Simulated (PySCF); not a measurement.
**Geometry relaxation, with input and output: C13H5F5O2Ru (part 2 of 3)**

Continued. System: C13H5F5O2Ru (RuCp(CO)2(C6F5)). Method: PBE0-D3(BJ)/def2-SVP geometry optimisation, gas phase (PySCF 2.14.0). It belongs to a series of runs on one base structure; here: ligand: Me to C6F5.

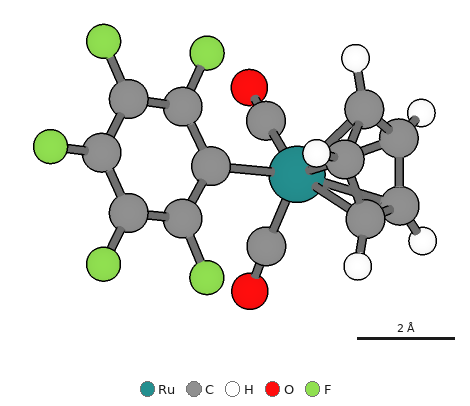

The geometry at step 11 of the log (ball-and-stick view, seen at a tilt).

### Trajectory as extended XYZ, continued
```
26
Properties=species:S:1:pos:R:3:forces:R:3 step=7 energy=-33768.17783
Ru    0.6614    1.0927    0.2760   -0.0089   0.0537  -0.0080
C    -0.6005    1.1960    2.1351    0.0099  -0.0191   0.0155
C     0.4467    2.1752    2.2279   -0.0367   0.0053  -0.0041
C     1.6899    1.4942    2.2320    0.0226  -0.0288   0.0100
C     1.4251    0.0839    2.1464   -0.0039  -0.0072   0.0028
C     0.0159   -0.0850    2.1023   -0.0060   0.0084  -0.0184
H    -1.6709    1.3926    2.1217    0.0103   0.0017  -0.0009
H     0.3037    3.2531    2.2910    0.0167  -0.0005   0.0108
H     2.6741    1.9540    2.3080   -0.0036   0.0065  -0.0040
H     2.1651   -0.7141    2.1506    0.0069   0.0054  -0.0163
H    -0.5060   -1.0362    2.0091    0.0029  -0.0021   0.0058
C     2.1624    1.0804   -0.8314   -0.0310   0.0011   0.0223
O     3.1086    1.1203   -1.4737    0.0205  -0.0112  -0.0141
C    -0.1362    2.3998   -0.7814    0.0033  -0.0182  -0.0066
O    -0.6210    3.2460   -1.3803   -0.0041   0.0094  -0.0123
C    -0.2372   -0.3985   -0.8507   -0.0055  -0.0211   0.0108
C    -1.6067   -0.3850   -1.1112    0.0257   0.0198   0.0035
F    -2.3533    0.6635   -0.7485   -0.0186  -0.0037  -0.0060
C    -2.2723   -1.4373   -1.7377    0.0007   0.0054   0.0056
F    -3.5764   -1.3771   -1.9622   -0.0084   0.0091   0.0027
C    -1.5554   -2.5695   -2.1157    0.0349   0.0033   0.0056
F    -2.1680   -3.5825   -2.7045    0.0019   0.0012   0.0018
C    -0.1862   -2.6262   -1.8674   -0.0155   0.0080   0.0024
F     0.5008   -3.7047   -2.2136   -0.0003  -0.0086  -0.0041
C     0.4424   -1.5505   -1.2413    0.0030  -0.0160   0.0010
F     1.7526   -1.6793   -1.0107   -0.0167  -0.0019  -0.0060
26
Properties=species:S:1:pos:R:3:forces:R:3 step=8 energy=-33768.17900
Ru    0.6629    1.0948    0.2739   -0.0310   0.0615   0.0312
C    -0.5883    1.1923    2.1443   -0.0117  -0.0018  -0.0099
C     0.4606    2.1697    2.2356    0.0073  -0.0392  -0.0079
C     1.7021    1.4845    2.2279    0.0463   0.0031  -0.0096
C     1.4349    0.0754    2.1331   -0.0185   0.0115  -0.0024
C     0.0244   -0.0899    2.0974    0.0190   0.0043  -0.0084
H    -1.6582    1.3926    2.1372    0.0111  -0.0072   0.0033
H     0.3236    3.2478    2.3077    0.0027  -0.0070   0.0063
H     2.6879    1.9429    2.2969   -0.0162  -0.0041   0.0038
H     2.1749   -0.7225    2.1203   -0.0010  -0.0009   0.0007
H    -0.4991   -1.0399    2.0013   -0.0050   0.0027   0.0053
C     2.1591    1.0770   -0.8380   -0.0435  -0.0044   0.0232
O     3.1036    1.1068   -1.4831    0.0387  -0.0032  -0.0273
C    -0.1370    2.4034   -0.7813    0.0085  -0.0110  -0.0128
O    -0.6211    3.2489   -1.3819   -0.0012   0.0008  -0.0007
C    -0.2423   -0.3947   -0.8485    0.0256  -0.0168   0.0032
C    -1.6106   -0.3756   -1.1086   -0.0250   0.0013  -0.0130
F    -2.3542    0.6757   -0.7476   -0.0102  -0.0041  -0.0036
C    -2.2812   -1.4265   -1.7335    0.0105   0.0253   0.0178
F    -3.5850   -1.3595   -1.9567   -0.0204   0.0032  -0.0028
C    -1.5691   -2.5615   -2.1105    0.0154   0.0086   0.0056
F    -2.1833   -3.5740   -2.6980   -0.0123   0.0006  -0.0013
C    -0.2006   -2.6230   -1.8620   -0.0006  -0.0308  -0.0170
F     0.4795   -3.7060   -2.2091    0.0106   0.0075   0.0069
C     0.4332   -1.5499   -1.2384   -0.0312   0.0068   0.0067
F     1.7418   -1.6829   -1.0084    0.0321  -0.0069   0.0027
26
Properties=species:S:1:pos:R:3:forces:R:3 step=9 energy=-33768.17975
Ru    0.6655    1.0976    0.2710   -0.0503   0.0464   0.0560
C    -0.5676    1.1874    2.1571   -0.0141   0.0154  -0.0320
C     0.4867    2.1588    2.2454    0.0366  -0.0410  -0.0063
C     1.7249    1.4675    2.2195    0.0411   0.0235  -0.0309
C     1.4500    0.0611    2.1134   -0.0127   0.0119  -0.0118
C     0.0381   -0.0969    2.0911    0.0325  -0.0112   0.0022
H    -1.6362    1.3939    2.1608    0.0065  -0.0113   0.0092
H     0.3587    3.2370    2.3305   -0.0113  -0.0055   0.0007
H     2.7134    1.9219    2.2787   -0.0184  -0.0108   0.0132
H     2.1872   -0.7386    2.0781   -0.0082  -0.0086   0.0178
H    -0.4903   -1.0438    1.9920   -0.0097   0.0043   0.0040
C     2.1526    1.0707   -0.8511   -0.0206  -0.0077   0.0036
O     3.0934    1.0868   -1.5025    0.0216   0.0047  -0.0184
C    -0.1362    2.4102   -0.7790    0.0054   0.0070  -0.0136
O    -0.6194    3.2562   -1.3799    0.0049  -0.0125   0.0115
C    -0.2529   -0.3876   -0.8454    0.0466  -0.0262  -0.0159
C    -1.6206   -0.3615   -1.1055   -0.0651   0.0164  -0.0115
F    -2.3581    0.6946   -0.7463   -0.0095   0.0006  -0.0006
C    -2.2982   -1.4098   -1.7275    0.0458   0.0338   0.0274
F    -3.6016   -1.3372   -1.9511   -0.0021   0.0048   0.0024
C    -1.5909   -2.5484   -2.1021    0.0006  -0.0292  -0.0113
F    -2.2138   -3.5571   -2.6869   -0.0035  -0.0252  -0.0115
C    -0.2224   -2.6191   -1.8541    0.0034  -0.0161  -0.0139
F     0.4564   -3.7044   -2.1976   -0.0330   0.0124   0.0013
C     0.4162   -1.5474   -1.2340   -0.0457   0.0372   0.0211
F     1.7237   -1.6856   -1.0044    0.0592  -0.0129   0.0073
26
Properties=species:S:1:pos:R:3:forces:R:3 step=10 energy=-33768.18037
Ru    0.6699    1.1001    0.2680   -0.0504   0.0111   0.0496
C    -0.5415    1.1820    2.1698   -0.0139   0.0222  -0.0390
C     0.5190    2.1464    2.2536    0.0584  -0.0316   0.0003
C     1.7533    1.4485    2.2079    0.0169   0.0315  -0.0378
C     1.4691    0.0449    2.0922   -0.0022   0.0171  -0.0173
C     0.0561   -0.1048    2.0850    0.0310  -0.0221   0.0129
H    -1.6086    1.3944    2.1873   -0.0006  -0.0109   0.0115
H     0.4001    3.2244    2.3523   -0.0205  -0.0039  -0.0058
H     2.7440    1.8983    2.2588   -0.0083  -0.0138   0.0153
H     2.2016   -0.7580    2.0372   -0.0115  -0.0120   0.0256
H    -0.4787   -1.0480    1.9852   -0.0104   0.0050   0.0000
C     2.1450    1.0648   -0.8685    0.0230  -0.0083  -0.0252
O     3.0800    1.0692   -1.5291   -0.0196   0.0095   0.0066
C    -0.1341    2.4181   -0.7744   -0.0026   0.0218  -0.0059
O    -0.6173    3.2654   -1.3736    0.0102  -0.0206   0.0181
C    -0.2642   -0.3798   -0.8427    0.0345  -0.0046  -0.0187
C    -1.6324   -0.3442   -1.1015   -0.0416   0.0021  -0.0117
F    -2.3649    0.7165   -0.7453    0.0183  -0.0026   0.0032
C    -2.3169   -1.3899   -1.7199    0.0222   0.0128   0.0102
F    -3.6200   -1.3061   -1.9417   -0.0080  -0.0067  -0.0025
C    -1.6189   -2.5351   -2.0933   -0.0073  -0.0074  -0.0011
F    -2.2471   -3.5428   -2.6751   -0.0056   0.0051   0.0013
C    -0.2511   -2.6139   -1.8455    0.0016  -0.0237  -0.0157
F     0.4162   -3.7066   -2.1875   -0.0030   0.0155   0.0064
C     0.3966   -1.5452   -1.2291   -0.0544   0.0205   0.0133
F     1.7036   -1.6927   -1.0003    0.0440  -0.0062   0.0061
26
Properties=species:S:1:pos:R:3:forces:R:3 step=11 energy=-33768.18094
Ru    0.6762    1.1009    0.2641   -0.0239  -0.0389   0.0164
C    -0.5050    1.1749    2.1839   -0.0083   0.0143  -0.0284
C     0.5646    2.1296    2.2600    0.0555   0.0019   0.0119
C     1.7929    1.4235    2.1889   -0.0250   0.0202  -0.0254
C     1.4950    0.0234    2.0658    0.0150   0.0107  -0.0185
C     0.0812   -0.1155    2.0791    0.0174  -0.0146   0.0241
H    -1.5699    1.3945    2.2217   -0.0063  -0.0038   0.0101
H     0.4558    3.2072    2.3733   -0.0220   0.0001  -0.0122
H     2.7868    1.8661    2.2313    0.0101  -0.0128   0.0089
H     2.2193   -0.7855    1.9926   -0.0077  -0.0111   0.0219
H    -0.4633   -1.0534    1.9816   -0.0039   0.0043  -0.0061
C     2.1331    1.0568   -0.8951    0.0621  -0.0036  -0.0470
O     3.0574    1.0511   -1.5712   -0.0595   0.0113   0.0315
C    -0.1311    2.4276   -0.7645   -0.0108   0.0272   0.0124
O    -0.6150    3.2784   -1.3582    0.0092  -0.0130   0.0136
C    -0.2797   -0.3701   -0.8398    0.0113   0.0166  -0.0172
C    -1.6485   -0.3214   -1.0959   -0.0074  -0.0021  -0.0057
F    -2.3701    0.7471   -0.7418    0.0210  -0.0087   0.0020
C    -2.3428   -1.3630   -1.7092   -0.0023  -0.0048  -0.0060
F    -3.6456   -1.2674   -1.9288   -0.0045  -0.0110  -0.0024
C    -1.6571   -2.5168   -2.0809   -0.0199  -0.0007   0.0008
F    -2.2963   -3.5203   -2.6583   -0.0045   0.0138   0.0053
C    -0.2900   -2.6082   -1.8354    0.0086   0.0022   0.0001
F     0.3670   -3.7077   -2.1736    0.0025   0.0048   0.0005
C     0.3684   -1.5429   -1.2234   -0.0145  -0.0067   0.0083
F     1.6753   -1.7030   -0.9962    0.0077   0.0043   0.0011
26
Properties=species:S:1:pos:R:3:forces:R:3 step=12 energy=-33768.18130
Ru    0.6866    1.1000    0.2585    0.0086  -0.1026  -0.0508
C    -0.4417    1.1656    2.2067    0.0056  -0.0093  -0.0002
C     0.6434    2.1036    2.2660    0.0265   0.0467   0.0252
C     1.8599    1.3828    2.1537   -0.0598   0.0018   0.0082
C     1.5385   -0.0117    2.0241    0.0219   0.0039  -0.0105
C     0.1243   -0.1315    2.0734   -0.0145   0.0040   0.0325
H    -1.5022    1.3969    2.2797   -0.0076   0.0079   0.0039
H     0.5502    3.1804    2.3977   -0.0095   0.0058  -0.0172
H     2.8597    1.8113    2.1816    0.0310  -0.0063  -0.0084
H     2.2471   -0.8319    1.9275    0.0016  -0.0017   0.0053
H    -0.4376   -1.0597    1.9831    0.0072  -0.0023  -0.0149
C     2.1090    1.0440   -0.9428    0.0719   0.0138  -0.0466
O     3.0108    1.0278   -1.6486   -0.0759   0.0104   0.0428
C    -0.1270    2.4448   -0.7411   -0.0142   0.0107   0.0431
O    -0.6121    3.3045   -1.3201   -0.0005   0.0114   0.0003
C    -0.3072   -0.3545   -0.8352   -0.0305   0.0267  -0.0149
C    -1.6771   -0.2876   -1.0869    0.0435  -0.0011   0.0073
F    -2.3825    0.7917   -0.7360    0.0170   0.0031   0.0068
C    -2.3865   -1.3230   -1.6924   -0.0279  -0.0378  -0.0282
F    -3.6890   -1.2135   -1.9095    0.0131   0.0016   0.0078
C    -1.7186   -2.4889   -2.0608   -0.0310   0.0203   0.0069
F    -2.3759   -3.4850   -2.6311    0.0096   0.0128   0.0078
C    -0.3524   -2.5981   -1.8194    0.0007   0.0239   0.0120
F     0.2879   -3.7079   -2.1535    0.0237  -0.0151  -0.0065
C     0.3219   -1.5383   -1.2142    0.0397  -0.0414  -0.0032
F     1.6290   -1.7159   -0.9906   -0.0502   0.0130  -0.0082
26
Properties=species:S:1:pos:R:3:forces:R:3 step=13 energy=-33768.18153
Ru    0.6925    1.0961    0.2550    0.0427  -0.1299  -0.0856
C    -0.3979    1.1576    2.2219    0.0063  -0.0223   0.0229
C     0.6948    2.0881    2.2664   -0.0106   0.0548   0.0244
C     1.9037    1.3601    2.1272   -0.0505  -0.0121   0.0342
C     1.5704   -0.0319    1.9980    0.0165  -0.0027   0.0016
C     0.1569   -0.1429    2.0734   -0.0300   0.0282   0.0289
H    -1.4553    1.3943    2.3193   -0.0041   0.0145  -0.0029
H     0.6078    3.1647    2.4045    0.0066   0.0058  -0.0151
H     2.9073    1.7802    2.1432    0.0310  -0.0004  -0.0215
H     2.2703   -0.8581    1.8901    0.0100   0.0066  -0.0111
H    -0.4143   -1.0660    1.9898    0.0147  -0.0061  -0.0166
C     2.0886    1.0396   -0.9775    0.0326   0.0265  -0.0138
O     2.9711    1.0241   -1.7064   -0.0431   0.0040   0.0209
C    -0.1300    2.4534   -0.7191   -0.0137  -0.0040   0.0478
O    -0.6181    3.3211   -1.2833   -0.0066   0.0288  -0.0066
C    -0.3237   -0.3482   -0.8324   -0.0267   0.0224  -0.0020
C    -1.6937   -0.2680   -1.0787    0.0818  -0.0021   0.0105
F    -2.3841    0.8201   -0.7268   -0.0132  -0.0093  -0.0010
C    -2.4143   -1.2977   -1.6801   -0.0542  -0.0272  -0.0274
F    -3.7163   -1.1738   -1.8919    0.0044  -0.0122   0.0003
C    -1.7606   -2.4718   -2.0485    0.0029   0.0132   0.0089
F    -2.4293   -3.4624   -2.6149   -0.0019   0.0139   0.0057
C    -0.3942   -2.5943   -1.8121    0.0026   0.0522   0.0243
F     0.2372   -3.7094   -2.1454    0.0049  -0.0189  -0.0121
C     0.2915   -1.5395   -1.2106    0.0639  -0.0456  -0.0039
F     1.5982   -1.7295   -0.9911   -0.0664   0.0222  -0.0109
26
Properties=species:S:1:pos:R:3:forces:R:3 step=14 energy=-33768.18248
Ru    0.6922    1.0924    0.2550    0.0364  -0.1062  -0.0690
C    -0.3842    1.1571    2.2289    0.0070  -0.0182   0.0283
C     0.7096    2.0877    2.2644   -0.0394   0.0370   0.0136
C     1.9164    1.3584    2.1180   -0.0134  -0.0155   0.0368
C     1.5820   -0.0338    1.9939    0.0001  -0.0067   0.0096
C     0.1688   -0.1441    2.0795   -0.0255   0.0364   0.0154
H    -1.4409    1.3947    2.3338    0.0024   0.0131  -0.0059
H     0.6217    3.1649    2.3978    0.0177   0.0031  -0.0077
H     2.9216    1.7761    2.1264    0.0136   0.0021  -0.0229
H     2.2806   -0.8610    1.8861    0.0124   0.0094  -0.0183
H    -0.4039   -1.0668    1.9998    0.0157  -0.0077  -0.0111
C     2.0770    1.0405   -0.9904   -0.0220   0.0364   0.0229
O     2.9498    1.0315   -1.7303    0.0106  -0.0041  -0.0166
C    -0.1369    2.4555   -0.7043   -0.0096  -0.0149   0.0319
O    -0.6271    3.3292   -1.2571   -0.0103   0.0297  -0.0056
C    -0.3296   -0.3492   -0.8312   -0.0241   0.0104   0.0042
C    -1.6997   -0.2695   -1.0753    0.0428  -0.0029   0.0019
F    -2.3903    0.8174   -0.7206   -0.0150   0.0061   0.0037
C    -2.4221   -1.2980   -1.6782   -0.0250  -0.0155  -0.0132
F    -3.7244   -1.1765   -1.8888    0.0072   0.0064   0.0075
C    -1.7682   -2.4708   -2.0485    0.0061   0.0119   0.0064
F    -2.4385   -3.4595   -2.6158    0.0039  -0.0029   0.0003
C    -0.4014   -2.5932   -1.8144   -0.0023   0.0231   0.0096
F     0.2290   -3.7080   -2.1517    0.0065  -0.0126  -0.0077
C     0.2851   -1.5401   -1.2118    0.0497  -0.0290  -0.0051
F     1.5920   -1.7289   -0.9952   -0.0454   0.0110  -0.0090
26
Properties=species:S:1:pos:R:3:forces:R:3 step=15 energy=-33768.18332
Ru    0.6896    1.0870    0.2550    0.0178  -0.0449  -0.0137
C    -0.3665    1.1539    2.2418    0.0092   0.0009   0.0158
C     0.7260    2.0875    2.2636   -0.0415  -0.0073  -0.0075
C     1.9318    1.3588    2.1059    0.0388  -0.0001   0.0204
C     1.5995   -0.0341    1.9869   -0.0251   0.0001   0.0161
C     0.1869   -0.1464    2.0883   -0.0090   0.0210  -0.0049
H    -1.4225    1.3917    2.3561    0.0103   0.0028  -0.0062
H     0.6371    3.1655    2.3909    0.0204  -0.0018   0.0029
H     2.9377    1.7767    2.0988   -0.0153   0.0018  -0.0143
H     2.2996   -0.8592    1.8727    0.0063   0.0077  -0.0150
H    -0.3844   -1.0702    2.0125    0.0088  -0.0068  -0.0005
C     2.0584    1.0442   -1.0075   -0.0755   0.0377   0.0558
O     2.9179    1.0421   -1.7618    0.0658  -0.0070  -0.0541
C    -0.1534    2.4563   -0.6824   -0.0022  -0.0112  -0.0027
O    -0.6485    3.3385   -1.2176   -0.0061   0.0097   0.0058
C    -0.3364   -0.3529   -0.8286    0.0162  -0.0184   0.0076
C    -1.7060   -0.2737   -1.0680   -0.0096   0.0043  -0.0062
F    -2.3960    0.8117   -0.7068   -0.0209   0.0019   0.0009
C    -2.4310   -1.2997   -1.6739    0.0076   0.0219   0.0145
F    -3.7335   -1.1761   -1.8793   -0.0049  -0.0013   0.0005
C    -1.7772   -2.4699   -2.0499    0.0214  -0.0061  -0.0003
F    -2.4474   -3.4571   -2.6194   -0.0032  -0.0137  -0.0058
C    -0.4089   -2.5922   -1.8206   -0.0034  -0.0115  -0.0087
F     0.2215   -3.7055   -2.1659   -0.0109   0.0072  -0.0006
C     0.2789   -1.5423   -1.2159   -0.0088   0.0184   0.0007
F     1.5854   -1.7286   -1.0050    0.0139  -0.0052  -0.0004
```

The PBE0-D3(BJ)/def2-SVP geometry optimisation behind this (26 atoms in its input) took 54 min on 2 threads of Intel Xeon Platinum 8259CL, with a peak memory of 4 GiB. The host was shared, so the time is rough.
